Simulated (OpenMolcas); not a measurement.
## Single-point calculation of C6HF5 (charge +1) (part 3 of 3)

C6HF5 (pentafluorobenzene), charge +1, multiplicity 2; CASPT2/ANO-S-VDZP (OpenMolcas 26.06). The geometry is that of the parent species in another charge or spin state. The geometry comes from this level: GFN2-xTB.

Geometry of the input (Å):
```
F  2.0599  -1.7833  0.0270
C  1.0578  -0.9043  0.0083
C  1.2249  0.3043  -0.6442
C  0.1807  1.2119  -0.6599
F  0.3355  2.3780  -1.2870
C  -1.0282  0.9257  -0.0308
F  -2.0308  1.8037  -0.0486
C  -1.1845  -0.2944  0.6233
F  -2.3358  -0.5795  1.2281
C  -0.1407  -1.2160  0.6457
F  -0.2953  -2.3821  1.2725
H  2.1565  0.5360  -1.1342
```

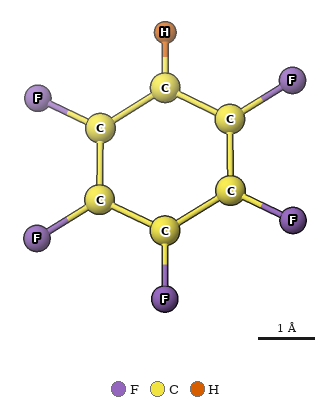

**Figure 1.** The structure (ball-and-stick view, seen at a tilt).

## What the program printed, continued
```
      Convergence after 94 iterations
       95   1    9    1  -724.78399789   -2.91E-09  -8.75E-05   37  40 1 -1.10E-05   0.12   0.95    QN   YES    0:00:01

      ************************************************************************************************************************
                                                      Wave function printout:
                       occupation of active orbitals, and spin coupling of open shells (u,d: Spin up or down)
      ************************************************************************************************************************

      Note: transformation to natural orbitals
      has been made, which may change the order of the CSFs.

      printout of CI-coefficients larger than  0.05 for root  1
      energy=    -724.783998
      conf/sym  111111     Coeff  Weight
             2  2u2000   0.96567 0.93252
             5  2200u0  -0.07368 0.00543
             9  2ud00u   0.13292 0.01767
            24  2uu00d  -0.07554 0.00571
            34  2u0020  -0.06040 0.00365
            39  2u0002  -0.13152 0.01730
            54  20u0du   0.06669 0.00445
            94  0u2200   0.10513 0.01105

      Natural orbitals and occupation numbers for root  1
      sym 1:   1.975664   1.000310   1.917156   0.024325   0.018551   0.063994

      ************************************************************************************************************************
      *                                                    Final results                                                     *
      ************************************************************************************************************************

++    Final optimization conditions:
      ------------------------------

      Average CI energy                            -724.78399790
      RASSCF energy for state  1                   -724.78399790
      Super-CI energy                                -0.00000000
      RASSCF energy change                            0.00000000
      Max change in MO coefficients              -8.417E-05
      Max non-diagonal density matrix element    -8.746E-05
      Maximum BLB matrix element                 -1.096E-05
      (orbital pair  37,  40 in symmetry   1)
      Norm of electronic gradient            4.258E-05
--

      Final state energy(ies):
      ------------------------

::    RASSCF root number  1 Total energy:   -724.78399790
      Von Neumann Entropy (Root   1) =  0.87478

      Mulliken population analysis for root number:  1
      -----------------------------------------------

++    Molecular charges:
      ------------------

      Mulliken charges per centre
      ---------------------------

                F1      C2      C3      C4      F5      C6      F7      C8      F9      C10     F11     H12
      Total    9.2006  5.6028  5.9683  5.6208  9.1741  5.6038  9.1818  5.7149  9.2127  5.6052  9.1825  0.9327

      N-E     -0.2006  0.3972  0.0317  0.3792 -0.1741  0.3962 -0.1818  0.2851 -0.2127  0.3948 -0.1825  0.0673

      Total electronic charge=   81.000000

      Total            charge=    1.000000
--

      Expectation values of various properties for root number:  1
      -----------------------------------------------------------

++    Molecular properties:
      ---------------------

      Charge (e):
                      =    1.0000
      Dipole Moment (debye):
      Origin of the operator (angstrom)=   -0.2355   -0.0585    0.1239
                   X=  2.7997E+00               Y=  8.3479E-01               Z= -1.5399E+00           Total=  3.3025E+00
      Center of Charge (angstrom)
                     X=    0.34737519               Y=    0.11527448               Z=   -0.19673920
      Quadrupole Moment (debye*angstrom):
      Origin of the operator (angstrom)=   -0.2355   -0.0585    0.1239
                  XX= -5.1313E+01              XY=  1.1133E+00              XZ= -1.6381E+00              YY= -5.4328E+01
                  YZ= -3.0574E-01              ZZ= -5.3210E+01
      In traceless form (debye*angstrom)
                  XX=  2.4559E+00              XY=  1.6700E+00              XZ= -2.4571E+00              YY= -2.0662E+00
                  YZ= -4.5861E-01              ZZ= -3.8964E-01
--

      Mulliken spin population analysis for root number:  1
      ---------------------------------------------------

++    Molecular charges:
      ------------------

      Mulliken spin population per centre
      ---------------------------

                F1      C2      C3      C4      F5      C6      F7      C8      F9      C10     F11     H12
      Total    0.0209  0.3007 -0.1117  0.2920  0.0085  0.2199  0.0202  0.0259  0.0006  0.2051  0.0190 -0.0010

      Total electronic spin=    1.000000
--

      LoProp population analysis for root number:  1
      -----------------------------------------------

++    LoProp analysis:
      ----------------

++    Static properties:
      ------------------

      LoProp Charges per center

                   F1       C2       C3       C4       F5       C6       F7       C8       F9       C10
      Nuclear      9.0000   6.0000   6.0000   6.0000   9.0000   6.0000   9.0000   6.0000   9.0000   6.0000
      Electronic  -9.2285  -5.5510  -6.1354  -5.5675  -9.2116  -5.5578  -9.2092  -5.7295  -9.2470  -5.5646

      Total       -0.2285   0.4490  -0.1354   0.4325  -0.2116   0.4422  -0.2092   0.2705  -0.2470   0.4354

                   F11      H12
      Nuclear      9.0000   1.0000
      Electronic  -9.2104  -0.7875

      Total       -0.2104   0.2125
--

      Natural Bond Order analysis for root number:  1

++    Natural Bond Order analysis
      ---------------------------
      Based on LoProp computed density
      -------------------------------------------------------------------------------------
      Atom A       Atom B       Bond Order
      -------------------------------------------------------------------------------------
      NBO located      0.999 non-bonded electrons on atom F1
      NBO located      0.967 non-bonded electrons on atom F1
      NBO located      0.998 non-bonded electrons on atom C2
      NBO located      0.997 non-bonded electrons on atom C3
      NBO located      0.998 non-bonded electrons on atom C4
      NBO located      0.999 non-bonded electrons on atom F5
      NBO located      0.982 non-bonded electrons on atom F5
      NBO located      0.998 non-bonded electrons on atom C6
      NBO located      0.999 non-bonded electrons on atom F7
      NBO located      0.966 non-bonded electrons on atom F7
      NBO located      0.998 non-bonded electrons on atom C8
      NBO located      0.999 non-bonded electrons on atom F9
      NBO located      0.997 non-bonded electrons on atom F9
      NBO located      0.998 non-bonded electrons on atom C10
      NBO located      0.999 non-bonded electrons on atom F11
      NBO located      0.980 non-bonded electrons on atom F11
      The remaining   29.105 electrons are to be considered as diffuse
--

--

      Average orbitals are written to the RASORB file
      Natural orbitals for root   1 are written to the RASORB.1 file
      Spin density orbitals for root   1 are written to the SPDORB.1 file

--- Stop Module: rasscf /rc=_RC_ALL_IS_WELL_ ---
--- Module rasscf spent 2 minutes 10 seconds ---

--- Start Module: caspt2 ---

                                              &CASPT2

                       available to each process: 1.9 GB of memory, 1 thread

++    Wave function specifications:
      -----------------------------

      Number of closed shell electrons          54
      Number of electrons in active shells       5
      Max number of holes in RAS1 space          0
      Max number of electrons in RAS3 space      0
      Number of inactive orbitals               27
      Number of active orbitals                  6
      Number of secondary orbitals             115
      Spin quantum number                      0.5
      State symmetry                             1
      Number of CSFs                           210
      Number of CASSCF root(s) available         1
      CASPT2 state passed to geometry opt.       1
      A file JOBMIX will be created
      This is a CASSCF or RASSCF reference function
--

++    Orbital specifications:
      -----------------------

      Symmetry species                           1
                                                 a
      Frozen orbitals                           11
      Inactive orbitals                         27
      Active orbitals                            6
      Secondary orbitals                       115
      Deleted orbitals                           0
      Number of basis functions                159
--

++    CASPT2 specifications:
      ----------------------

      Type of calculation                        SS-CASPT2
      Fock operator                              state-specific
      IPEA shift                                 0.25
      Real shift                                 0.00
      Imaginary shift                            0.20
      The input orbitals will be transformed to quasi-canonical
--

--------------------------------------------------------------------------------
 Estimated memory requirements:
  POLY3 :                   264794
  RHS:                     5380136
  SIGMA :                  5292520
  PRPCTL:                        0
 Available workspace:    232464752

++ CASPT2 computation for group   1

********************************************************************************
 Multi-State initialization phase begins for group   1
--------------------------------------------------------------------------------
********************************************************************************
 Compute H0 matrices for state    1
--------------------------------------------------------------------------------
--------------------------------------------------------------------------------
 H0 matrices have been computed.

********************************************************************************
  CASPT2 EQUATION SOLUTION
--------------------------------------------------------------------------------

  Total nr of CASPT2 parameters:
   Before reduction:     7973355
   After  reduction:     7970913

 Variance of |WF0>:       7.3080173666

 The contributions to the second order correlation energy in atomic units.
-----------------------------------------------------------------------------------------------------------------------------
  IT.      VJTU        VJTI        ATVX        AIVX        VJAI        BVAT        BJAT        BJAI        TOTAL       RNORM
-----------------------------------------------------------------------------------------------------------------------------
   1    -0.009569   -0.010270   -0.006340   -0.109756   -0.111498   -0.013853   -0.119396   -1.248648   -1.629329    0.023681
   2    -0.010025   -0.010596   -0.006491   -0.111584   -0.112279   -0.013991   -0.119890   -1.249406   -1.634262    0.004059
   3    -0.010042   -0.010606   -0.006494   -0.111632   -0.112236   -0.013994   -0.119873   -1.249313   -1.634189    0.000828
   4    -0.010049   -0.010605   -0.006492   -0.111587   -0.112204   -0.013990   -0.119851   -1.249281   -1.634059    0.000152
   5    -0.010049   -0.010605   -0.006491   -0.111586   -0.112205   -0.013990   -0.119852   -1.249283   -1.634060    0.000031
   6    -0.010049   -0.010605   -0.006491   -0.111586   -0.112206   -0.013990   -0.119852   -1.249284   -1.634064    0.000006
   7    -0.010049   -0.010605   -0.006491   -0.111586   -0.112206   -0.013990   -0.119852   -1.249284   -1.634064    0.000001
-----------------------------------------------------------------------------------------------------------------------------

  FINAL CASPT2 RESULT:

      Reference energy:        -724.7839978950
      E2 (Non-variational):      -1.6340636590
      Shift correction:          -0.0062721707
      E2 (Variational):          -1.6403358298
      Total energy:            -726.4243337248
      Residual norm:              0.0000002761
      Reference weight:           0.68724

      Contributions to the CASPT2 correlation energy
      Active & Virtual Only:         -0.0204814426
      One Inactive Excited:          -0.2414878264
      Two Inactive Excited:          -1.3720943900

++ Denominators, etc.
--------------------------------------------------------------------------------------------------------------
 Report on small energy denominators, large coefficients, and large energy contributions.
CASE  SYMM ACTIVE-MIX  NON-ACTIVE INDICES          DENOMINATOR     RHS VALUE       COEFFICIENT     CONTRIBUTION
VJTU     1  Mu1.0001  In1.038                       0.19604519     -0.00007538      0.00047001     -0.00000004
VJTU     1  Mu1.0004  In1.038                       0.72514025     -0.02472733      0.03794804     -0.00093835
VJTU     1  Mu1.0005  In1.038                       0.84812549     -0.02440249      0.02833820     -0.00069152
VJTU     1  Mu1.0011  In1.038                       1.10595539     -0.03260256      0.03282327     -0.00107012
VJTIP    1  Mu1.0001  In1.038 In1.038               0.93291651      0.03793277     -0.04208604     -0.00159644
VJTIP    1  Mu1.0003  In1.038 In1.038               1.23487866     -0.03037386      0.02618215     -0.00079525
AIVX     1  Mu1.0003  In1.038 Se1.051               1.03900754      0.04069253     -0.04026202     -0.00163836
AIVX     1  Mu1.0012  In1.038 Se1.051               1.41894248      0.03795175     -0.02666735     -0.00101207
VJAIP    1  Mu1.0003  Se1.051 In1.038 In1.038       1.38799112      0.02886621     -0.02625242     -0.00075781
BJAIP    1  Se1.051 In1.038 Se1.051 In1.038         1.52039265      0.05410257     -0.03820984     -0.00206725
--

   (Skipping property calculation,
    use PROP keyword to activate)
--

  Total CASPT2 energies:
::    CASPT2 Root  1     Total energy:   -726.42433372

  A NEW JOBIPH FILE NAMED 'JOBMIX' IS PREPARED.
********************************************************************************
--- Stop Module: caspt2 /rc=_RC_ALL_IS_WELL_ ---
--- Module caspt2 spent 15 seconds ---

.##################.
.# Happy landing! #.
.##################.

    Timing: Wall=151.66 User=147.45 System=4.18
```

## Key numbers

- outcome: converged
- total energy: −726.424334 hartree
- CASSCF energy: −724.783998 hartree
- basis functions: 159
- hardware: 1 thread of Arm Neoverse V2, 24 GiB of memory available, shared host
- wall time: 2.5 min
- peak memory: 0.27 GiB
